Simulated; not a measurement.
# How the lattice of LiF takes up heat

LiF (space group F4̄3m, No. 216); a = 4.311 Å. The phonons behind the curve were computed with PBEsol by density-functional perturbation theory on 4 × 4 × 4 wavevectors (a plane-wave cutoff of 420 eV and 8 × 8 × 8 k-points), at the computed lattice constants.

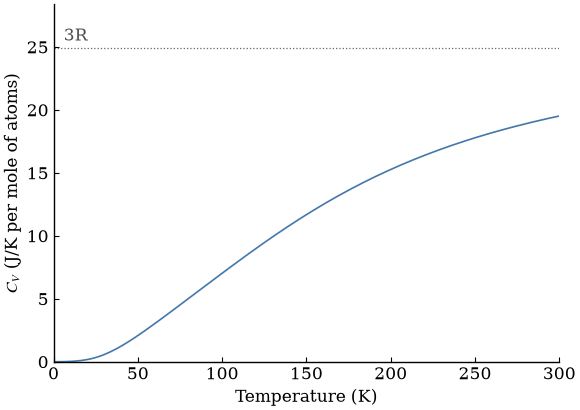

At 300 K the heat capacity is 19.5 J/K per mole of atoms, 78 % of the classical 3R = 24.9. Half of 3R is reached at 160 K. The highest phonon frequency is 657 cm⁻¹, which corresponds to 945 K: far below that temperature the stiffest modes are hardly excited. All of this is harmonic, at constant volume.

This is a hypothetical crystal: its structure was drawn up for calculations, not measured.

The run (DFPT phonons, PBEsol, LiF, 2 atoms, k-mesh 8×8×8, cutoff 420 eV, q-mesh 4×4×4) took 50 s on 4 threads of Arm Neoverse N1, shared host.
